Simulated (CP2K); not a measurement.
# C2H6OZn (SMILES CO[CH2][ZnH]) at GFN0-xTB

Aim: the energy change on altering one bond length of C2H6OZn at GFN0-xTB, from 2 runs. The job is set up through an ASE script.

The results are computed with CP2K 2026.2.

3 further runs of the same task are left out: 1 that didn't finish, 2 set aside as unsound or not needed.

### 1 The molecule

C2H6OZn: 10 atoms, total charge 0, spin state singlet. SMILES: `CO[CH2][ZnH]`. The shape comes from GFN2-xTB, which is rough for such elements, and wasn't checked as a minimum. This is one conformer, not always the lowest.

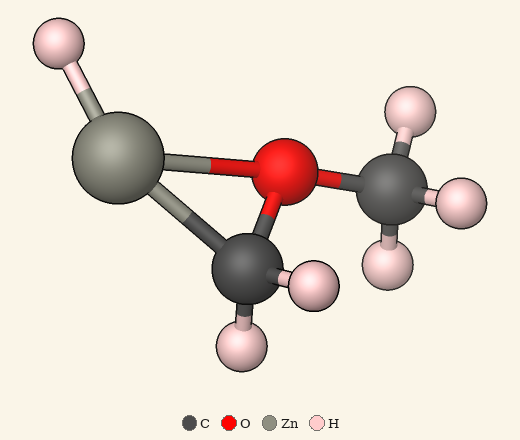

Viewed from a chosen angle; carbon dark grey, oxygen red, zinc grey, hydrogen pink.

### 2 Energy and gradient at GFN0-xTB

Input file molecule.xyz:

```xyz
10

C     -0.718670     0.719400     0.969710
O     -0.124200    -0.315790     0.224900
C      0.621230     0.144590    -0.929070
Zn     0.860010    -1.818920    -1.050120
H     -1.252460     0.257550     1.799430
H      0.041580     1.406890     1.360840
H     -1.425150     1.287860     0.352450
H      1.406910     0.829970    -0.592610
H     -0.050530     0.714560    -1.580160
H      0.641280    -3.226110    -0.555360
```

Input file calc.py:

```python
import numpy as np
from ase.io import read
from ase.calculators.cp2k import CP2K

atoms = read("molecule.xyz")
atoms.set_cell([10.8, 12.6, 11.4])
atoms.center()
cp2k_input = """
&FORCE_EVAL
   METHOD Quickstep
   &DFT
      ! Quickstep
      &QS
         METHOD XTB
         EPS_DEFAULT 1.0E-10
         &XTB
            GFN_TYPE 0
            CHECK_ATOMIC_CHARGES F
         &END XTB
      &END QS
      ! no periodic images
      &POISSON
         PERIODIC NONE
         POISSON_SOLVER ANALYTIC
      &END POISSON
      ! self-consistent field
      &SCF
         SCF_GUESS ATOMIC
         EPS_SCF 1.0E-06
         MAX_SCF 150
         ADDED_MOS 2
         &DIAGONALIZATION
            ALGORITHM STANDARD
         &END DIAGONALIZATION
         &MIXING
            METHOD DIRECT_P_MIXING
            ALPHA 0.4
         &END MIXING
         &SMEAR ON
            METHOD FERMI_DIRAC
            ELECTRONIC_TEMPERATURE [K] 300
         &END SMEAR
      &END SCF
      &PRINT
         &MOMENTS
            PERIODIC F
            REFERENCE COM
            MAX_MOMENT 1
         &END MOMENTS
         &MO ON
            ENERGIES T
            OCCUPATION_NUMBERS T
            NDIGITS 6
            &EACH
               QS_SCF 0
            &END EACH
            ADD_LAST NUMERIC
         &END MO
         &HIRSHFELD OFF
         &END HIRSHFELD
      &END PRINT
   &END DFT
   &SUBSYS
   &END SUBSYS
&END FORCE_EVAL
"""
calc = CP2K(command="cp2k.psmp -s", label="mol", inp=cp2k_input, basis_set=None, basis_set_file=None, potential_file=None, pseudo_potential=None, xc=None, cutoff=None, max_scf=None, charge=None, uks=False,
            force_eval_method=None, print_level="LOW", poisson_solver=None, stress_tensor=False)
atoms.calc = calc
e = atoms.get_potential_energy()
f = atoms.get_forces()
print(f"energy = {e:.6f} eV")
print("forces (eV/angstrom):")
for s, v in zip(atoms.get_chemical_symbols(), f):
    print(f"{s:2s} {v[0]:10.5f} {v[1]:10.5f} {v[2]:10.5f}")
```

Run with:

```bash
$ OMP_NUM_THREADS=1 python calc.py
```

Output:

```text
energy = -317.127658 eV
forces (eV/angstrom):
C    -0.30547    0.98983    0.32197
O    -0.70116   -0.55535    1.11018
C     0.54256   -0.08344   -0.78696
Zn    0.53071   -0.95008   -0.66883
H    -0.05197   -0.11532    0.09564
H     0.02942    0.09662    0.05555
H    -0.07628    0.09585   -0.01468
H     0.05082    0.26766    0.02607
H    -0.07218    0.25699   -0.05909
H     0.05356   -0.00276   -0.07987
```

mol.out, shortened:

```text
CP2K| version string:                                       CP2K version 2026.2
[...]
 GLOBAL| Method name                                                        CP2K
[...]
 GLOBAL| Run type                                                   ENERGY_FORCE
[...]
 *** WARNING in qs_kind_types.F:2330 :: Information provided in the input ***
 *** file regarding BASIS for KIND <C> will be ignored!                   ***
 *** WARNING in qs_kind_types.F:2330 :: Information provided in the input ***
 *** file regarding BASIS for KIND <O> will be ignored!                   ***
 *** WARNING in qs_kind_types.F:2330 :: Information provided in the input ***
 *** file regarding BASIS for KIND <Zn> will be ignored!                  ***
 *** WARNING in qs_kind_types.F:2330 :: Information provided in the input ***
 *** file regarding BASIS for KIND <H> will be ignored!                   ***
[...]
                             - Atoms:                                         10
[...]
                             - Spherical basis functions:                     28
[...]
 Number of electrons:                                                         22
[...]
  Fermi energy:                                                -0.25350400730515
[...]
 TB_DIPOLE| Moment [Debye]          0.63364709      -0.71429042      -0.86740169
 TB_DIPOLE| Derivative [a.u.]       0.00000000       0.00000000       0.00000000
[...]
 ENERGY| Total FORCE_EVAL ( QS ) energy [hartree]            -11.654227483817218
[...]
```

It took 1.4 s on 1 thread of Arm Neoverse N1, shared host; peak memory 0.14 GiB.

### 3 The distorted shape at the same level

Input file molecule.xyz:

```xyz
10

C     -0.531851     0.881041     0.679320
O      0.062619    -0.154149    -0.065490
C      0.808049     0.306231    -1.219460
Zn     1.046829    -1.657279    -1.340510
H     -1.252460     0.257550     1.799430
H      0.228399     1.568531     1.070450
H     -1.238331     1.449501     0.062060
H      1.593729     0.991611    -0.883000
H      0.136289     0.876201    -1.870550
H      0.828099    -3.064469    -0.845750
```

calc.py, as its differences from that of step 2:

```diff
@@ -5,9 +5,9 @@
 atoms = read("molecule.xyz")
-atoms.set_cell([10.8, 12.6, 11.4])
+atoms.set_cell([10.8, 12.6, 11.7])
 atoms.center()
-cp2k_input = """
+template = """
 &FORCE_EVAL
-   METHOD Quickstep
+   METHOD QS
    &DFT
-      ! Quickstep
+      # Quickstep
       &QS
@@ -20,3 +20,3 @@
       &END QS
-      ! no periodic images
+      # no periodic images
       &POISSON
@@ -25,3 +25,3 @@
       &END POISSON
-      ! self-consistent field
+      # SCF settings
       &SCF
@@ -66,5 +66,5 @@
 """
-calc = CP2K(command="cp2k.psmp -s", label="mol", inp=cp2k_input, basis_set=None, basis_set_file=None, potential_file=None, pseudo_potential=None, xc=None, cutoff=None, max_scf=None, charge=None, uks=False,
+cp2k = CP2K(command="cp2k.psmp -s", label="gas", inp=template, basis_set=None, basis_set_file=None, potential_file=None, pseudo_potential=None, xc=None, cutoff=None, max_scf=None, charge=None, uks=False,
             force_eval_method=None, print_level="LOW", poisson_solver=None, stress_tensor=False)
-atoms.calc = calc
+atoms.calc = cp2k
 e = atoms.get_potential_energy()
```

Run with:

```bash
$ OMP_NUM_THREADS=1 python calc.py
```

Output:

```text
energy = -316.038941 eV
forces (eV/angstrom):
C    -1.38772   -0.39940    2.05638
O    -1.02333   -0.64278    1.59358
C     0.49192    0.07313   -0.73419
Zn    0.46171   -0.86761   -0.57666
H     1.85591    1.56704   -2.87653
H    -0.14399   -0.13171    0.38362
H    -0.29480   -0.13531    0.28102
H     0.05953    0.27263    0.02455
H    -0.07438    0.26119   -0.06884
H     0.05515    0.00282   -0.08293
```

gas.out, shortened:

```text
CP2K| version string:                                       CP2K version 2026.2
[...]
 GLOBAL| Method name                                                        CP2K
[...]
 GLOBAL| Run type                                                   ENERGY_FORCE
[...]
 *** WARNING in qs_kind_types.F:2330 :: Information provided in the input ***
 *** file regarding BASIS for KIND <C> will be ignored!                   ***
 *** WARNING in qs_kind_types.F:2330 :: Information provided in the input ***
 *** file regarding BASIS for KIND <O> will be ignored!                   ***
 *** WARNING in qs_kind_types.F:2330 :: Information provided in the input ***
 *** file regarding BASIS for KIND <Zn> will be ignored!                  ***
 *** WARNING in qs_kind_types.F:2330 :: Information provided in the input ***
 *** file regarding BASIS for KIND <H> will be ignored!                   ***
[...]
                             - Atoms:                                         10
[...]
                             - Spherical basis functions:                     28
[...]
 Number of electrons:                                                         22
[...]
  Fermi energy:                                                -0.25548202709571
[...]
 TB_DIPOLE| Moment [Debye]          1.20500992      -0.42596818      -1.73279277
 TB_DIPOLE| Derivative [a.u.]       0.00000000       0.00000000       0.00000000
[...]
 ENERGY| Total FORCE_EVAL ( QS ) energy [hartree]            -11.614217872245016
[...]
```

It took 1.4 s on 1 thread of Arm Neoverse N1, shared host; peak memory 0.14 GiB.

### 4 Outcome

Level: GFN0-xTB.

| quantity | value |
| --- | --- |
| first shape: total energy | -11.65423 Eh |
| first shape: dipole moment (from atomic charges alone) | 1.29 D |
| first shape: HOMO energy | -11.05 eV |
| first shape: LUMO energy | -6.00 eV |
| first shape: HOMO–LUMO gap | 5.05 eV |
| first shape: dispersion energy | -4.98 kJ/mol |
| distorted shape: total energy | -11.61422 Eh |
| distorted shape: dipole moment (from atomic charges alone) | 2.15 D |
| distorted shape: HOMO energy | -11.05 eV |
| distorted shape: LUMO energy | -6.06 eV |
| distorted shape: HOMO–LUMO gap | 4.99 eV |
| distorted shape: dispersion energy | -5.31 kJ/mol |
| energy change with the C1–H5 bond stretched from 1.089 to 1.471 Å | 1.089 eV |

**Reading.** With the C1–H5 bond stretched from 1.089 to 1.471 Å the energy rises by 1.09 eV (105 kJ/mol). The first shape isn't relaxed at this level, so the change isn't measured from a minimum. The dipole (first shape) comes from point charges on the atoms alone, without atomic dipoles, so it is partial. The dipole (distorted shape) comes from point charges on the atoms alone, without atomic dipoles, so it is partial.
